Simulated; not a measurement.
# ZnGaSi: a response run at many settings

Aim: for ZnGaSi, relax the cell, tighten the relaxation for response calculations and test how the response depends on the settings, sound and unsound.

Computed with an electronic-structure code (DFT PBEsol, scalar-relativistic, plane waves, PAW, unless a step's input says otherwise).

**1. The starting structure**

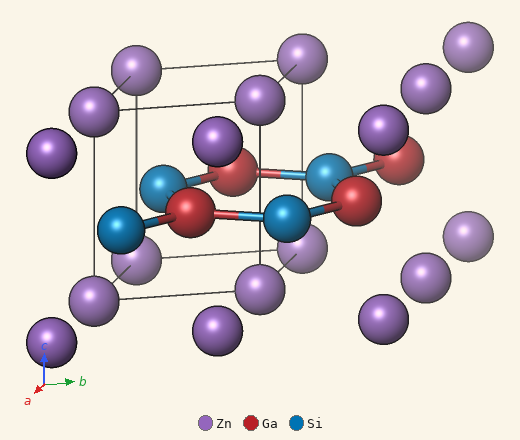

Start, viewed slightly off an axis; zinc purple, gallium red, silicon blue. 2×2×1 cells are drawn. Atoms on the faces are drawn again on the opposite ones.

As a file:

```
Zn Ga Si
1.0
     3.60928    0.00000    0.00000
    -1.80464    3.12573    0.00000
     0.00000    0.00000    4.08962
Zn Ga Si
1 1 1
Direct
  0.00000 0.00000 0.00000
  0.33333 0.66667 0.50000
  0.66667 0.33333 0.50000
```

The cell was made up by rule, so the compound may not exist in this form.

**2. A first look at the start**

File input.yaml:

```yaml
crystal:
  lattice:
    - [3.6092797787, 0.0, 0.0]
    - [-1.8046398894, 3.1257279777, 0.0]
    - [0.0, 0.0, 4.0896211157]
  atoms:
    - { symbol: Zn, position: [0.0, 0.0, 0.0] }
    - { symbol: Ga, position: [0.3333333333, 0.6666666667, 0.5] }
    - { symbol: Si, position: [0.6666666667, 0.3333333333, 0.5] }
basis:
  ecutwfc: 420
kpoints:
  mp_grid: { grid: [6, 6, 4] }
hamiltonian:
  xc: pbesol
scf:
  occupations: { method: gaussian, width: 0.1 }
output:
  forces: true
  stress: true
  eigenvalues: true
```

Run with:

```
$ dft run input.yaml --threads 1 --pin off --max-ram 2560MiB --backend cpu --events-out ev --progress --plain --runs-dir out
```

Output, shortened:

```text
[...]
SCF converged after 7 iterations
Free energy (F): -7643.055541 eV
[...]
E sigma→0 (E₀):  -7643.054647 eV
Entropy (-TS):   -0.001789 eV (-0.596 meV/atom)
Fermi energy:    10.632339 eV
[...]
--- Forces (eV/Å), atoms counted from 1 ---
  atom   1  Zn     0.00000000     0.00000000     0.00000000
  atom   2  Ga    -0.00000000     0.00000000     0.00000000
  atom   3  Si     0.00000000     0.00000000     0.00000000
[...]
--- Stress (GPa, compression-positive) ---
       43.540108       0.000000       0.000000
        0.000000      43.540108       0.000000
        0.000000       0.000000       3.014989
  P = ⅓ Tr σ = 30.0317 GPa (300.317 kbar)
--- Band table (eV; the first three rows and the last of 21) ---
  k-point 0: bands = ["-4.8747", "-4.8747", "-4.8517", "-4.5814", "-4.5814", "-2.1249", "3.4721", "3.5568", "3.5568", "3.6260", "3.6260", "7.0522", "9.1997", "10.6936", "10.6936", "13.4584", "13.4584", "14.5624", "17.7203"]
[...]
```

It took 1.9 s on 1 thread of Intel Xeon Platinum 8375C at 2.90GHz (Ice Lake), shared host; peak memory 0.38 GiB.

From the probe: pressure 30.0 GPa, largest force 0.00 eV/Å, gap on this mesh none (metal). With stress or forces this large, a rough relaxation on a coarse mesh goes ahead of the careful one.

**3. A loose first relaxation**

Changes to input.yaml since step 2:

```diff
@@ -12,3 +12,3 @@
 kpoints:
-  mp_grid: { grid: [6, 6, 4] }
+  mp_grid: { grid: [6, 6, 6] }
 hamiltonian:
@@ -21 +21,6 @@
   eigenvalues: true
+relax:
+  adjacent_minimum: "off"
+  f_tol: 0.05
+  max_steps: 80
+  cell: { stress_tol: 0.5 }
```

Run with:

```
$ dft run input.yaml --threads 1 --pin off --max-ram 2560MiB --backend cpu --events-out ev --progress --plain --runs-dir out
```

Output:

```text
Warning: RAYON_NUM_THREADS=1 ignored (pool sized by the plan → 1); use --threads N
Engine: dft, x86_64-unknown-linux-gnu
Pseudopotentials: kind: paw
Pseudopotential: Zn, paw, valence charge 12, recommended cutoff 420 eV (normal), Zn.paw
Pseudopotential: Ga, paw, valence charge 13, recommended cutoff 420 eV (normal), Ga.paw
Pseudopotential: Si, paw, valence charge 4, recommended cutoff 420 eV (normal), Si.paw
Functional definition: PBEsol
  exchange = pbesol_x
  correlation = pbesol_c
Crystal: 3 atoms, lattice volume = 46.138 Å³
Basis set: ecut = 420 eV, 865 PW (Γ), exchange–correlation on 50×50×60 points (8 copies of the dense FFT grid, shifted against one another)
Bands: 19, of which v1, the nominal top of the filled ones, is band 15 counted from 1 (14 counted from 0)
Symmetry: 12 space group operations
Space group: P-6m2 (ITA 187), of the structure as read, at distance tolerance 3.6e-5 Å
k-points: 28 of 216 (time reversal used)
Non-local potential: Zn, projectors of the file, l = 0: 2, l = 1: 2, l = 2: 3, l = 3: 1
Non-local potential: Ga, projectors of the file, l = 0: 2, l = 1: 2, l = 2: 3, l = 3: 1
Non-local potential: Si, projectors of the file, l = 0: 2, l = 1: 2, l = 2: 2
PAW form: soft (Blöchl's): semilocal exchange-correlation on the pseudo side does not see the compensation charge
PAW frozen core: Zn, regenerated for the run's functional, and the local potential with it (the file was generated under x = pbe(κ = 0.804, μ = 0.2195149727645171), c = pbe(β = 0.06672455060314922))
PAW frozen core: Ga, regenerated for the run's functional, and the local potential with it (the file was generated under x = pbe(κ = 0.804, μ = 0.2195149727645171), c = pbe(β = 0.06672455060314922))
PAW frozen core: Si, regenerated for the run's functional, and the local potential with it (the file was generated under x = pbe(κ = 0.804, μ = 0.2195149727645171), c = pbe(β = 0.06672455060314922))
PAW one-centre angular grid: Zn, 590 points (default); XC on 64 Gauss nodes
PAW one-centre angular grid: Ga, 590 points (default); XC on 64 Gauss nodes
PAW one-centre angular grid: Si, 110 points (default); XC on 64 Gauss nodes
Initial density: superposition of atomic densities (neutral atoms: chi_scale 0, normalization atom), corrected by the library's trained network
Initial wavefunctions: pseudopotential atomic-orbital guess
Functional: x = pbesol(κ = 0.804, μ = 0.12345679012345678), c = pbesol(β = 0.046)
SCF iter   1: F=—  HF=-7643.020705 eV  |F-HF|=—  |Δ(HF+E_count)|=         —  Δρ=5.45e-3  dr2=1.20e-2  ethr=1.77e-3  ⟨swp⟩=5.8  Hψ=2693  notcnv=0
preconditioner: auto → none  [insulator: Δε(μ)=0.108 eV  Ē_g=13.516 eV  σ=0.100 eV  W_gap=0.51  n_scr=8 (ndim 8)  ℏωp=29.4 eV  f_vac=0.000  D(μ)=1.20/eV (n_scr^D=8)  ε∞_Penn≈5.7]
SCF iter   2: F=—  HF=-7643.017145 eV  |F-HF|=—  |Δ(HF+E_count)|=   3.56e-3  Δρ=1.47e-3  dr2=5.43e-4  ethr=4.13e-5  ⟨swp⟩=2.0  Hψ=1148  notcnv=0
SCF iter   3: F=—  HF=-7643.016994 eV  |F-HF|=—  |Δ(HF+E_count)|=   1.50e-4  Δρ=8.91e-4  dr2=1.88e-4  ethr=1.87e-6  ⟨swp⟩=2.0  Hψ=932  notcnv=0
SCF iter   4: F=—  HF=-7643.016971 eV  |F-HF|=—  |Δ(HF+E_count)|=   2.38e-5  Δρ=3.11e-4  dr2=2.79e-5  ethr=6.49e-7  ⟨swp⟩=2.0  Hψ=908  notcnv=0
SCF iter   5: F=—  HF=-7643.016947 eV  |F-HF|=—  |Δ(HF+E_count)|=   2.36e-5  Δρ=8.61e-5  dr2=2.03e-6  ethr=9.64e-8  ⟨swp⟩=2.0  Hψ=753  notcnv=0
SCF iter   6: F=—  HF=-7643.016946 eV  |F-HF|=—  |Δ(HF+E_count)|=   6.18e-7  Δρ=2.32e-5  dr2=1.34e-7  ethr=7.00e-9  ⟨swp⟩=2.0  Hψ=932  notcnv=0
SCF iter   7: F=-7643.016946 eV  HF=-7643.016946 eV  |F-HF|=1.59e-9  |Δ(HF+E_count)|=   1.33e-8  Δρ=6.61e-6  dr2=8.13e-9  ethr=3.45e-10  ⟨swp⟩=5.4  Hψ=2160  notcnv=0
SCF 1 converged in 7 iterations: F = -7643.016946 eV  dr2 = 8.13e-9
relax step   1: F+E_penalty+E_count = -7643.01694630 eV  Δ(F+E_penalty+E_count) = +0.000e0 eV  max|allowed force component| = 4.626e-17 eV/Å  Δτ_max = 0.0000 Å  P = +30.359 GPa  Ω = 46.138 Å³  (7 SCF iters, dr2 threshold 1.00e-7 eV, accepted)
Crystal: 3 atoms, lattice volume = 50.443 Å³
Basis set: ecut = 420 eV, 985 PW (Γ), exchange–correlation on 50×50×60 points (8 copies of the dense FFT grid, shifted against one another)
Initial density: handed on by an earlier stage of this run
Initial wavefunctions: those handed on with the density
iter 1 solved again at ethr=2.56e-4 eV; its pass at ethr=3.10e-3 eV (dr2=7.44e-2 eV) is discarded
SCF iter   1: F=—  HF=-7644.005295 eV  |F-HF|=—  |Δ(HF+E_count)|=         —  Δρ=1.09e-2  dr2=7.41e-2  ethr=2.56e-4  ⟨swp⟩=1.0  Hψ=3880  notcnv=0
preconditioner: auto → Resta (q_TF=auto, 2.488 Å⁻¹)  ε∞=5.5  [insulator: Δε(μ)=0.252 eV  Ē_g=13.220 eV  σ=0.100 eV  W_gap=0.89  n_scr=20 (ndim 8)  ℏωp=28.2 eV  f_vac=0.000  D(μ)=0.59/eV (n_scr^D=0)  ε∞_Penn≈5.5]
SCF iter   2: F=—  HF=-7643.984116 eV  |F-HF|=—  |Δ(HF+E_count)|=   2.12e-2  Δρ=5.09e-3  dr2=1.68e-2  ethr=2.56e-4  ⟨swp⟩=3.0  Hψ=1011  notcnv=0
SCF iter   3: F=—  HF=-7643.978784 eV  |F-HF|=—  |Δ(HF+E_count)|=   5.33e-3  Δρ=2.98e-3  dr2=3.62e-3  ethr=5.79e-5  ⟨swp⟩=2.9  Hψ=1271  notcnv=0
SCF iter   4: F=—  HF=-7643.976801 eV  |F-HF|=—  |Δ(HF+E_count)|=   1.98e-3  Δρ=6.05e-4  dr2=1.50e-4  ethr=1.25e-5  ⟨swp⟩=2.0  Hψ=923  notcnv=0
SCF iter   5: F=—  HF=-7643.976840 eV  |F-HF|=—  |Δ(HF+E_count)|=   3.96e-5  Δρ=3.73e-4  dr2=4.23e-5  ethr=5.19e-7  ⟨swp⟩=2.0  Hψ=922  notcnv=0
SCF iter   6: F=—  HF=-7643.976812 eV  |F-HF|=—  |Δ(HF+E_count)|=   2.78e-5  Δρ=6.70e-5  dr2=1.89e-6  ethr=1.46e-7  ⟨swp⟩=2.0  Hψ=928  notcnv=0
SCF iter   7: F=-7643.976812 eV  HF=-7643.976812 eV  |F-HF|=1.25e-8  |Δ(HF+E_count)|=   6.87e-7  Δρ=1.50e-5  dr2=1.39e-7  ethr=1.03e-9  ⟨swp⟩=8.2  Hψ=3044  notcnv=0
SCF 2 converged in 7 iterations: F = -7643.976812 eV  dr2 = 1.39e-7
relax step   2: F+E_penalty+E_count = -7643.97681172 eV  Δ(F+E_penalty+E_count) = -9.599e-1 eV  max|allowed force component| = 1.449e-16 eV/Å  Δτ_max = 0.0000 Å  P = +13.847 GPa  Ω = 50.443 Å³  energy of the carried Pulay correction = -1.745e-3 eV  (7 SCF iters, dr2 threshold 3.00e-7 eV, accepted)
Crystal: 3 atoms, lattice volume = 52.921 Å³
Basis set: ecut = 420 eV, 1057 PW (Γ), exchange–correlation on 50×50×60 points (8 copies of the dense FFT grid, shifted against one another)
iter 1 solved again at ethr=2.20e-4 eV; its pass at ethr=3.10e-3 eV (dr2=6.37e-2 eV) is discarded
SCF iter   1: F=—  HF=-7644.461176 eV  |F-HF|=—  |Δ(HF+E_count)|=         —  Δρ=9.14e-3  dr2=6.33e-2  ethr=2.20e-4  ⟨swp⟩=1.8  Hψ=4122  notcnv=0
preconditioner: auto → Resta (q_TF=auto, 2.468 Å⁻¹)  ε∞=5.6  [insulator: Δε(μ)=0.160 eV  Ē_g=12.876 eV  σ=0.100 eV  W_gap=0.58  n_scr=20 (ndim 8)  ℏωp=27.5 eV  f_vac=0.000  D(μ)=0.42/eV (n_scr^D=0)  ε∞_Penn≈5.6]
SCF iter   2: F=—  HF=-7644.443764 eV  |F-HF|=—  |Δ(HF+E_count)|=   1.74e-2  Δρ=4.74e-3  dr2=1.83e-2  ethr=2.18e-4  ⟨swp⟩=1.8  Hψ=614  notcnv=0
SCF iter   3: F=—  HF=-7644.438345 eV  |F-HF|=—  |Δ(HF+E_count)|=   5.42e-3  Δρ=1.48e-3  dr2=6.03e-4  ethr=6.32e-5  ⟨swp⟩=2.0  Hψ=1002  notcnv=0
SCF iter   4: F=—  HF=-7644.437496 eV  |F-HF|=—  |Δ(HF+E_count)|=   8.49e-4  Δρ=5.28e-4  dr2=1.56e-4  ethr=2.08e-6  ⟨swp⟩=3.6  Hψ=1464  notcnv=0
SCF iter   5: F=—  HF=-7644.437531 eV  |F-HF|=—  |Δ(HF+E_count)|=   3.55e-5  Δρ=4.27e-4  dr2=7.66e-5  ethr=5.39e-7  ⟨swp⟩=3.4  Hψ=1155  notcnv=0
SCF iter   6: F=—  HF=-7644.437488 eV  |F-HF|=—  |Δ(HF+E_count)|=   4.33e-5  Δρ=9.30e-5  dr2=8.76e-6  ethr=2.64e-7  ⟨swp⟩=2.3  Hψ=987  notcnv=0
SCF iter   7: F=—  HF=-7644.437486 eV  |F-HF|=—  |Δ(HF+E_count)|=   1.79e-6  Δρ=2.66e-5  dr2=4.34e-7  ethr=3.02e-8  ⟨swp⟩=2.4  Hψ=812  notcnv=0
SCF iter   8: F=-7644.437486 eV  HF=-7644.437486 eV  |F-HF|=2.30e-8  |Δ(HF+E_count)|=   8.90e-8  Δρ=1.13e-5  dr2=5.86e-8  ethr=1.03e-9  ⟨swp⟩=7.9  Hψ=3006  notcnv=0
SCF 3 converged in 8 iterations: F = -7644.437486 eV  dr2 = 5.86e-8
relax step   3: F+E_penalty+E_count = -7644.43748639 eV  Δ(F+E_penalty+E_count) = -4.607e-1 eV  max|allowed force component| = 2.159e-17 eV/Å  Δτ_max = 0.0000 Å  P = +3.474 GPa  Ω = 52.921 Å³  energy of the carried Pulay correction = -2.622e-3 eV  (8 SCF iters, dr2 threshold 3.00e-7 eV, accepted)
[... 13 lines left out ...]
relax step   4: F+E_penalty+E_count = -7644.54779394 eV  Δ(F+E_penalty+E_count) = -1.103e-1 eV  max|allowed force component| = 9.869e-17 eV/Å  Δτ_max = 0.0000 Å  P = +1.059 GPa  Ω = 52.460 Å³  energy of the carried Pulay correction = -2.377e-3 eV  (8 SCF iters, dr2 threshold 3.00e-7 eV, accepted)
[... 11 lines left out ...]
relax step   5: F+E_penalty+E_count = -7644.59629649 eV  Δ(F+E_penalty+E_count) = -4.850e-2 eV  max|allowed force component| = 5.320e-17 eV/Å  Δτ_max = 0.0000 Å  P = +0.264 GPa  Ω = 51.485 Å³  energy of the carried Pulay correction = -1.947e-3 eV  (6 SCF iters, dr2 threshold 3.00e-7 eV, accepted)
[... 12 lines left out ...]
relax step   6: F+E_penalty+E_count = -7644.61660932 eV  Δ(F+E_penalty+E_count) = -2.031e-2 eV  max|allowed force component| = 5.397e-17 eV/Å  Δτ_max = 0.0000 Å  P = +0.893 GPa  Ω = 51.485 Å³  stress off target by 1.42e0 GPa  SCF on the basis re-selected at this cell (its energy is not comparable with the rows above)  (7 SCF iters)
[... 11 lines left out ...]
relax step   7: F+E_penalty+E_count = -7644.62238211 eV  Δ(F+E_penalty+E_count) = -5.773e-3 eV  max|allowed force component| = 2.930e-17 eV/Å  Δτ_max = 0.0000 Å  P = +0.560 GPa  Ω = 51.517 Å³  energy of the carried Pulay correction = -7.689e-6 eV  (5 SCF iters, dr2 threshold 3.00e-7 eV, accepted)
[... 11 lines left out ...]
relax step   8: F+E_penalty+E_count = -7644.62382816 eV  Δ(F+E_penalty+E_count) = -1.446e-3 eV  max|allowed force component| = 3.672e-17 eV/Å  Δτ_max = 0.0000 Å  P = -1.092 GPa  Ω = 51.731 Å³  energy of the carried Pulay correction = -7.370e-5 eV  (6 SCF iters, dr2 threshold 3.00e-7 eV, accepted)
[... 11 lines left out ...]
relax step   9: F+E_penalty+E_count = -7644.62978310 eV  Δ(F+E_penalty+E_count) = -5.955e-3 eV  max|allowed force component| = 3.084e-17 eV/Å  Δτ_max = 0.0000 Å  P = +0.214 GPa  Ω = 51.135 Å³  energy of the carried Pulay correction = +1.406e-4 eV  (6 SCF iters, dr2 threshold 3.00e-7 eV, accepted)
iter 1 solved again at ethr=4.21e-7 eV; its pass at ethr=3.10e-3 eV (dr2=1.22e-4 eV) is discarded
SCF iter   1: F=—  HF=-7644.629664 eV  |F-HF|=—  |Δ(HF+E_count)|=         —  Δρ=3.42e-4  dr2=1.40e-6  ethr=4.21e-7  ⟨swp⟩=2.1  Hψ=3943  notcnv=0
preconditioner: auto → none  [metal: Δε(μ)=0.076 eV  Ē_g=12.727 eV  σ=0.100 eV  W_gap=0.41  n_scr=8 (ndim 8)  ℏωp=28.0 eV  f_vac=0.000  D(μ)=0.91/eV (n_scr^D=6)]
SCF iter   2: F=—  HF=-7644.629671 eV  |F-HF|=—  |Δ(HF+E_count)|=   6.96e-6  Δρ=1.72e-4  dr2=4.00e-7  ethr=4.82e-9  ⟨swp⟩=2.4  Hψ=917  notcnv=0
SCF iter   3: F=—  HF=-7644.629674 eV  |F-HF|=—  |Δ(HF+E_count)|=   2.78e-6  Δρ=3.32e-5  dr2=2.78e-7  ethr=1.38e-9  ⟨swp⟩=2.0  Hψ=765  notcnv=0
SCF iter   4: F=-7644.629674 eV  HF=-7644.629674 eV  |F-HF|=1.32e-9  |Δ(HF+E_count)|=   1.05e-7  Δρ=3.97e-6  dr2=4.50e-10  ethr=1.03e-11  ⟨swp⟩=3.9  Hψ=2420  notcnv=0
SCF 10 converged in 4 iterations: F = -7644.629674 eV  dr2 = 4.50e-10
relax step  10: F+E_penalty+E_count = -7644.62967391 eV  Δ(F+E_penalty+E_count) = +1.092e-4 eV  max|allowed force component| = 2.750e-17 eV/Å  Δτ_max = 0.0000 Å  P = +0.216 GPa  Ω = 51.135 Å³  stress off target by 2.36e-1 GPa  SCF on the basis re-selected at this cell (its energy is not comparable with the rows above)  (4 SCF iters)
basis re-selected at this cell: Δ(F+E_penalty+E_count) = +1.092e-4 eV, ΔP = +0.001 GPa vs the last step (what re-selecting the basis moved, of the pressure what is left beyond the Pulay correction that the steps carried, after the strain that the cell walked since its last selection, with what the two solves' SCF thresholds leave and, on support functions, any second-order correction that the steps lacked; it is no measure of the basis error at this ecutwfc). This SCF's stress stands 2.36e-1 GPa from its target on what of the cell is left free (relax.cell.stress_tol is 5.00e-1 GPa) and its largest allowed force component is 2.75e-17 eV/Å (relax.f_tol is 5.00e-2 eV/Å): within both
SCF converged after 4 iterations
Free energy (F): -7644.629674 eV
Harris-Foulkes:  -7644.629674 eV  (|F-HF|=1.32e-9)
Internal energy: -7644.625125 eV  (E = F + TS)
E sigma→0 (E₀):  -7644.627399 eV
Entropy (-TS):   -0.004549 eV (-1.516 meV/atom)
Fermi energy:    9.672341 eV
--- Per-component energies (eV) ---
  E_band       = 11.158204
  E_kinetic    = 286.595804
  E_local      = -3698.634388  (includes V_loc(G=0)·N_el)
  E_nonlocal   = 1063.369820
  E_hartree    = 1660.125935
  E_xc         = -259.755479
  E_vxc        = -158.317581  (∫ρ·V_xc dr)
  E_paw        = -4234.526414  (= ΣΔE_a)
  E_vpaw       = -802.106271  (= ΣTr[D̂ρ^β])
  E_aug_tail   = -0.000507  (compensation charges beyond the density's cutoff)
  E_ewald      = -2463.491789
  E_core_change = 1.691893  (= ΣΔE_core)
  E_smearing   = -0.004549  (= −TS)
  E_closure    = -0.000000  (closes the sum)
  Σ components = -7644.629674   (vs F -7644.629674, Δ=0.00e0)
--- Forces (eV/Å), atoms counted from 1 ---
  atom   1  Zn    -0.00000000     0.00000000    -0.00000000
  atom   2  Ga     0.00000000    -0.00000000     0.00000000
  atom   3  Si     0.00000000    -0.00000000    -0.00000000
  max |Σ_I F_I| component: 2.85e-17 eV/Å
--- Stress (GPa, compression-positive) ---
        0.235602      -0.000000       0.000000
       -0.000000       0.235602       0.000000
        0.000000       0.000000       0.175377
  P = ⅓ Tr σ = 0.2155 GPa (2.155 kbar)
--- Band table (eV; the first three rows and the last of 28) ---
  k-point 0: bands = ["-5.5806", "-5.5348", "-5.5348", "-5.4530", "-5.4530", "-2.3163", "2.2647", "2.3089", "2.3089", "2.4584", "2.4584", "8.2783", "8.2783", "8.7868", "9.8360", "9.9597", "9.9597", "10.5885", "14.2385"]
  k-point 1: bands = ["-5.5649", "-5.5335", "-5.5335", "-5.4620", "-5.4620", "-1.9944", "2.3049", "2.3351", "2.3351", "2.4155", "2.4155", "7.1381", "8.4388", "8.4388", "9.1542", "10.3777", "10.3777", "11.7981", "16.2279"]
  k-point 2: bands = ["-5.5337", "-5.5309", "-5.5309", "-5.4800", "-5.4800", "-1.1122", "2.3296", "2.3336", "2.3336", "2.3874", "2.3874", "4.4408", "8.8209", "8.8209", "10.0555", "11.5616", "11.5616", "12.8490", "14.2402"]
  k-point 27: bands = ["-5.5318", "-5.5042", "-5.5029", "-5.5024", "-5.4676", "1.3633", "1.6671", "2.3830", "2.4053", "2.5478", "3.5213", "4.0765", "4.9383", "6.4182", "7.0062", "7.1755", "14.3057", "14.7570", "16.1290"]
--- Relaxed structure (8 steps of the walk, 8 accepted, 2 SCFs on fresh bases) ---
  F+E_penalty+E_count = -7644.62967391 eV   max|allowed force component| = 2.750e-17 eV/Å   (the final SCF, on the basis selected at the relaxed cell)
  cell:  # Å, volume = 51.1348 Å³
    - [4.171689248217035, 3.336569037299503e-11, 0.0]
    - [-2.085844624137413, 3.612788865633676, 0.0]
    - [0.0, 0.0, 3.3928314803903104]
  atoms:
    - { symbol: Zn, position: [-4.910535254805159e-34, 3.6969242841743012e-34, 0.0] }
    - { symbol: Ga, position: [0.33333333333333326, 0.6666666666666666, 0.5] }
    - { symbol: Si, position: [0.6666666666666666, 0.3333333333333333, 0.5] }
```

It took 45 s on 1 thread of Intel Xeon Platinum 8375C at 2.90GHz (Ice Lake), shared host; peak memory 0.4 GiB.

Relaxation path:

```
step  energy from step 1 (eV/cell)  largest force component (eV/Å)  pressure (GPa)  volume (Å³)
   1                        0.0000                          0.0000           30.36        46.14
   2                       -0.9599                          0.0000           13.85        50.44
   3                       -1.4205                          0.0000            3.47        52.92
   4                       -1.5308                          0.0000            1.06        52.46
   5                       -1.5793                          0.0000            0.26        51.49
   6                       -1.5997                          0.0000            0.89        51.49
   7                       -1.6054                          0.0000            0.56        51.52
   8                       -1.6069                          0.0000           -1.09        51.73
   9                       -1.6128                          0.0000            0.21        51.13
  10                       -1.6127                          0.0000            0.22        51.13
```

Step 1 is the start. Steps 6, 10 each repeat the geometry before them on a plane-wave basis chosen anew, so the energy can jump there without any move.

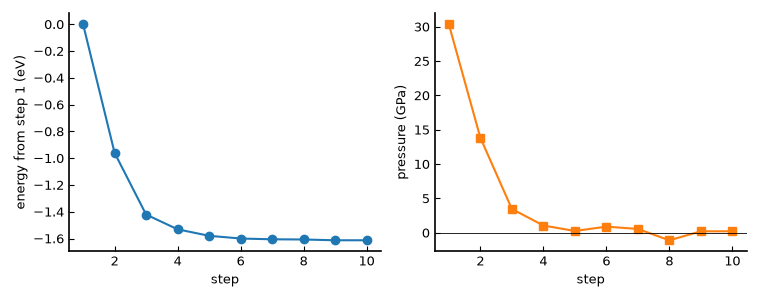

Energy and pressure along the relaxation.

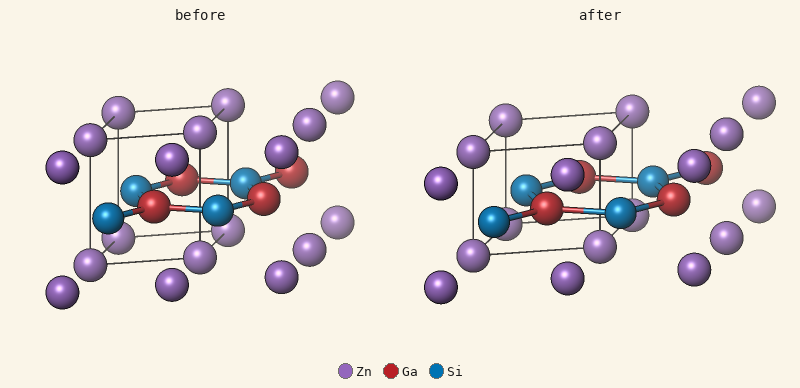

Before and after, at one scale.

|  | before | after | change |
| --- | --- | --- | --- |
| a (Å) | 3.609 | 4.172 | +15.6 % |
| b (Å) | 3.609 | 4.172 | +15.6 % |
| c (Å) | 4.090 | 3.393 | -17.0 % |
| volume (Å³/atom) | 15.38 | 17.04 | +10.8 % |
| shortest distance (Å) | 2.084 | 2.409 | +15.6 % |
| space group (0.01 Å) | P-6m2 | P-6m2 | same |

The run keeps the 12 symmetry operations of the start, so it could not have lowered the symmetry.

(Part 1 of 4 ends here.)
